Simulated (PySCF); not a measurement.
**C$_{4}$H$_{9}$ClSSi (SMILES C/C=C(/Cl)SC[SiH3]): density, localisation and related maps**

```xyz
16

C    -2.7644   -0.6038    0.7945
C    -1.9741   -0.4378   -0.4581
C    -0.7822    0.1506   -0.5145
Cl    0.0482    0.2986   -2.0267
S     0.0098    0.8479    0.9012
C     1.6905    1.2140    0.3129
Si    2.6421   -0.3179   -0.3360
H    -3.1743   -1.6105    0.8482
H    -2.1441   -0.4172    1.6673
H    -3.5979    0.0986    0.8086
H    -2.4180   -0.8100   -1.3700
H     2.1719    1.6265    1.1975
H     1.6114    2.0122   -0.4229
H     3.0883   -0.0371   -1.6982
H     1.7930   -1.5044   -0.2672
H     3.7923   -0.5008    0.5517
```

Geometry: GFN2-xTB.

All numbers below come from B3LYP/def2-SVPD, SCF density, gas phase in PySCF.

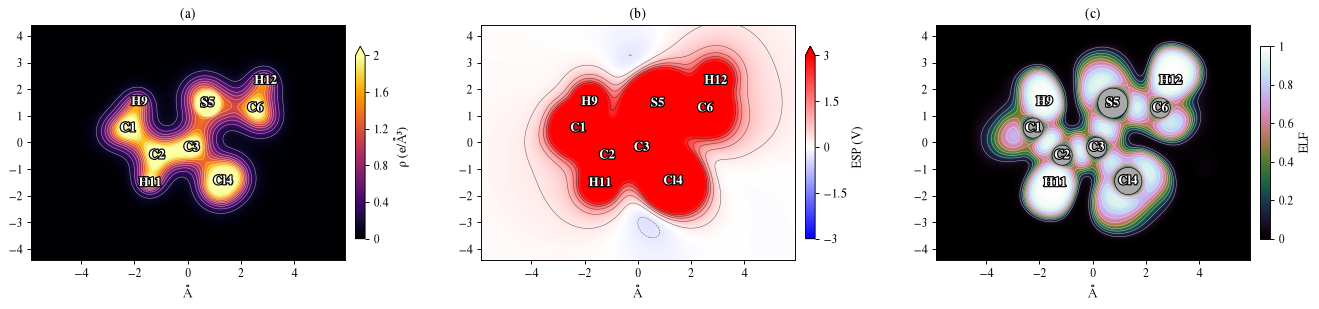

Figure 1. (a) total electron density; (b) electrostatic potential; (c) ELF on the plane of atoms C1, C2 and H11. Grey discs cover the atomic cores in the ELF map.

Read the bonding off the picture.

Answer. Atoms in the plane: C, Cl, S and H.
C–C (1.33 Å): the density is about 2.3 e/Å³ at the midpoint; the ELF peaks at about 0.90 between the atoms; a multiple bond.
C–Cl (1.73 Å): the density is about 1.4 e/Å³ at the midpoint; the ELF peaks at about 0.90 between the atoms; a covalent bond.
C–S (1.77 Å): the density is about 1.3 e/Å³ at the midpoint; the ELF peaks at about 0.95 between the atoms, as expected for a shared electron pair.
C–H (1.08 Å): ρ at the midpoint is about 2 e/Å³; the ELF climbs to about 1 towards the hydrogen, as it does in any bond to H; a covalent bond by its length.
C–C (1.49 Å): ρ at the midpoint is about 1.7 e/Å³; the ELF peaks at about 0.95 between the atoms: a covalent bond.
The ELF also peaks beside Cl4 and S5, away from the bonds: lone-pair regions.
In this plane, outside the dense part of the molecule, the potential is most negative (−0.3 V) near Cl4.

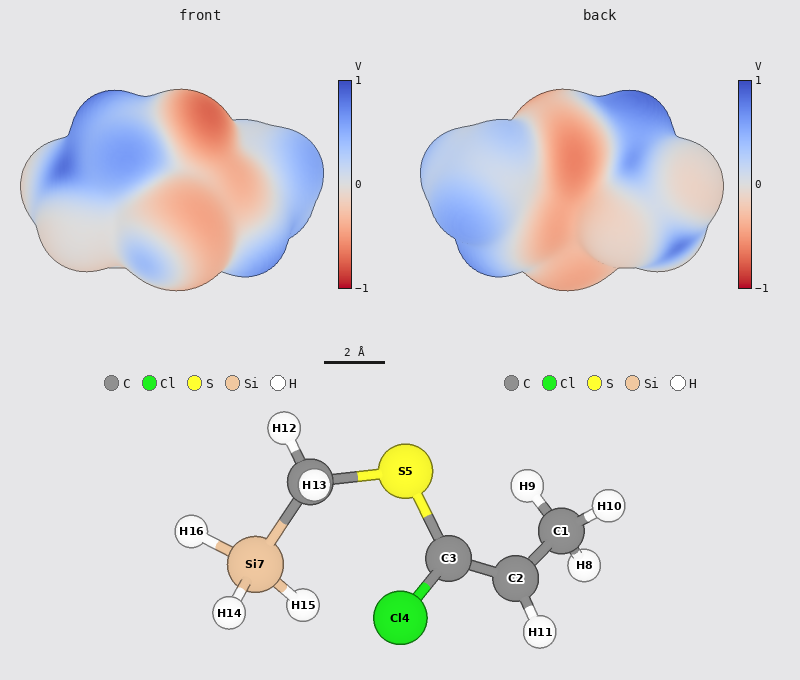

Figure 2. The electrostatic potential painted on the density surface at 0.001 e/bohr³, seen from the front and from behind; red is negative and blue positive. The bare structure is drawn below in the same view.

Describe the electrostatic potential map.

Answer. The most negative region (about −0.7 V) lies over S5, the most positive (about +0.8 V) over Si7 and H12. Cl4 shows a σ-hole: about +0.4 V at the tip opposite its bond, against about −0.3 V on its flanks.

How polar is the molecule by this calculation?

Answer. Its dipole moment is 0.38 D.

Time and hardware: the TDDFT B3LYP/def2-SVPD run behind this (16 atoms in its input) took 95 s of wall time on one thread of Arm Neoverse N1, with a peak memory of 0.89 GiB. The host was shared with other jobs.
